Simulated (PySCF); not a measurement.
**C4H12Al2F2 ((Me2Al-mu-F)2): density, localisation and related maps**

```yaml
atoms:
  - { symbol: Al, position_ang: [0.3242, 1.3464, -0.3058] }
  - { symbol: C, position_ang: [-0.2541, 1.9893, -2.0463] }
  - { symbol: C, position_ang: [1.3042, 2.2913, 1.0819] }
  - { symbol: F, position_ang: [-1.0385, 0.3652, 0.4770] }
  - { symbol: Al, position_ang: [-0.3460, -1.3443, 0.3104] }
  - { symbol: C, position_ang: [-1.3344, -2.3053, -1.0601] }
  - { symbol: C, position_ang: [0.2569, -1.9717, 2.0485] }
  - { symbol: F, position_ang: [1.0119, -0.3646, -0.4836] }
  - { symbol: H, position_ang: [-0.8897, 1.2532, -2.5650] }
  - { symbol: H, position_ang: [-0.8311, 2.9255, -1.9654] }
  - { symbol: H, position_ang: [0.6060, 2.2013, -2.7036] }
  - { symbol: H, position_ang: [1.4615, 1.6607, 1.9722] }
  - { symbol: H, position_ang: [2.2976, 2.6171, 0.7305] }
  - { symbol: H, position_ang: [0.7701, 3.1984, 1.4109] }
  - { symbol: H, position_ang: [-1.4207, -1.7176, -1.9887] }
  - { symbol: H, position_ang: [-2.3581, -2.5459, -0.7274] }
  - { symbol: H, position_ang: [-0.8504, -3.2618, -1.3189] }
  - { symbol: H, position_ang: [0.6847, -1.1560, 2.6539] }
  - { symbol: H, position_ang: [1.0340, -2.7481, 1.9479] }
  - { symbol: H, position_ang: [-0.5657, -2.4190, 2.6308] }
```

Geometry: PBE0-D3(BJ)/def2-SVP.

These are results of B3LYP/def2-SVPD, SCF density, gas phase in PySCF 2.14.0, not measurements.

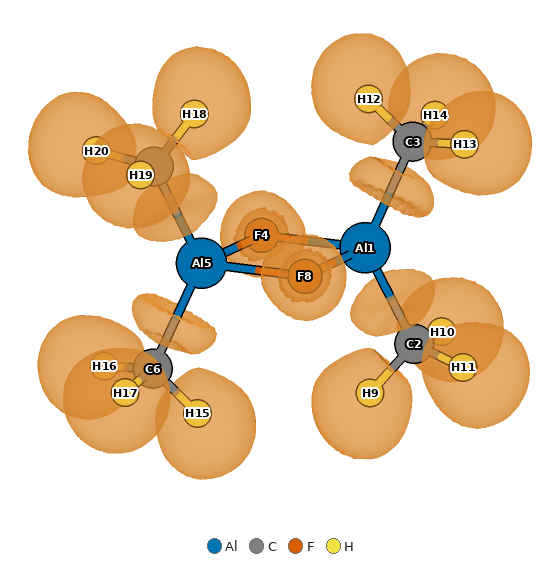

Figure 1. Isosurface of the electron localisation function at 0.8 (orange), seen at a tilt. Core shells and regions of very low density are left out.

What do the ELF domains correspond to?

Answer. At this value the surface marks out four regions between bonded Al–C atoms (shared pairs), twelve regions around hydrogen nuclei and two regions wrapped around F (the valence shell of each). Along the contacts the grid gives the following. Al–F (1.85 Å): the ELF peaks at about 0.85 in the valence shell of F, 0.6 Å from its nucleus, and is about 0.30 at the midpoint. C–Al (1.94 Å): the ELF peaks at about 0.95 between the atoms: a shared but strongly polarised pair.

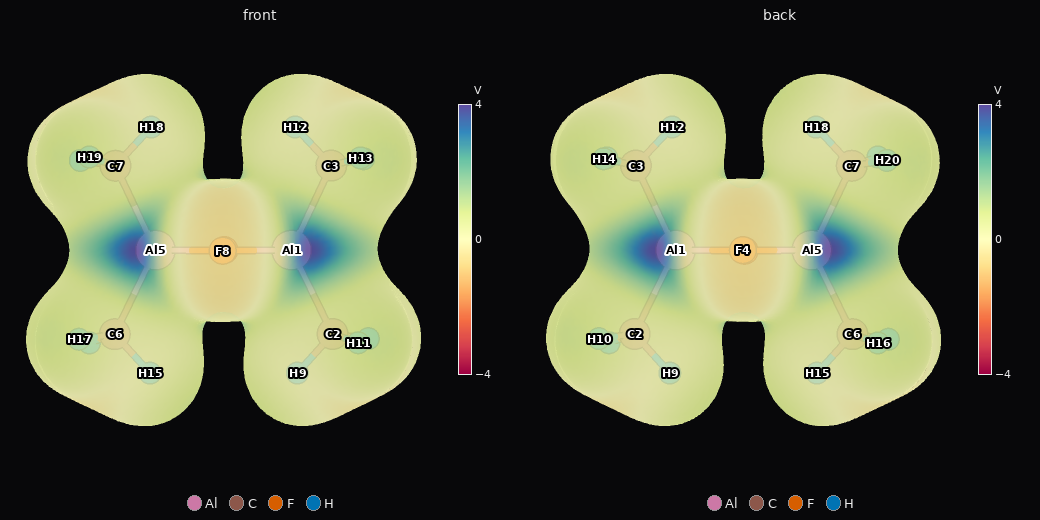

Figure 2. The molecular electrostatic potential painted on the density surface at 0.004 e/bohr³, seen from the front and from behind; the colour scale runs from red (negative) to blue (positive).

Describe the electrostatic potential map.

Answer. The most negative region (about −0.5 V, or −12 kcal/mol for a unit charge) lies over F4 and F8, the most positive (about +3.6 V, or +83 kcal/mol for a unit charge) over Al1 and Al5.

Cost: the TDDFT B3LYP/def2-SVPD run behind this (20 atoms in its input) needed 47 s on 2 threads of Intel Xeon 6975P-C, with a peak memory of 1.6 GiB. The host was shared, so the time is rough.
